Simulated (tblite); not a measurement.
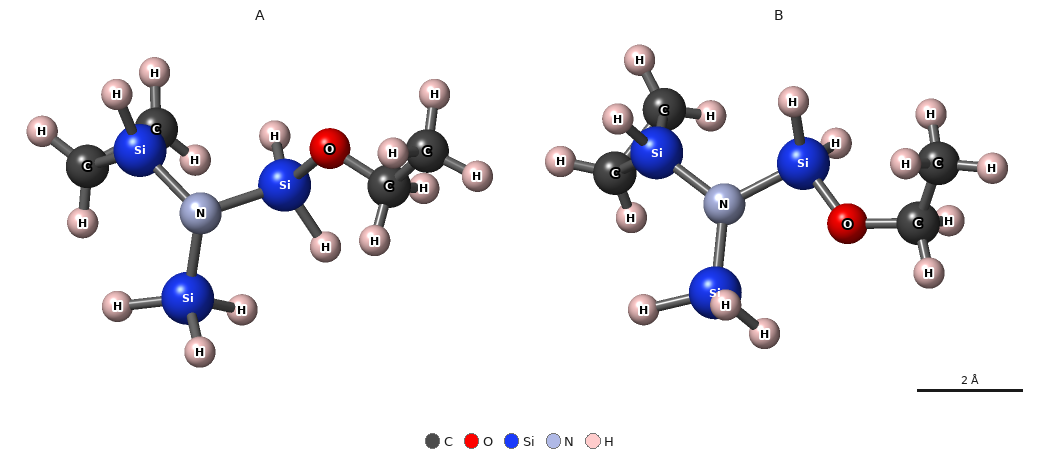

Two geometries of C4H15NOSi3, drawn at one scale. One is the start of a relaxation, the other its converged end. The picture is a ball-and-stick view, seen at a tilt.

Level of theory: GFN2-xTB geometry optimisation, gas phase in tblite. 

> Which of the two is the end point?

Structure B is the relaxed one. An H atom moves most after the best rigid fit: 2.44 Å. Largest moves by element: H 2.44 Å, O 1.45 Å, C 0.75 Å, Si 0.67 Å, N 0.46 Å. Near-neighbour distances that change, for instance: O–Si 1.715 → 1.615 Å, N–Si 1.805 → 1.729 Å, N–Si 1.785 → 1.732 Å, C–H 1.127 → 1.081 Å. Bond angles that change, for instance: C–O–Si 111.5° → 127.8°, Si–N–Si 105.6° → 119.9°, Si–N–Si 105.5° → 116.6°. Among other motions, torsion angles change about C–O by about 120°, O–Si by about 55°. After 268 geometry steps the energy has fallen by 41.8 kcal/mol.

The GFN2-xTB geometry optimisation behind this (24 atoms in its input) took 6 s of wall time on one thread of Arm Neoverse N1, with a peak memory of 0.19 GiB. The host was shared with other jobs.
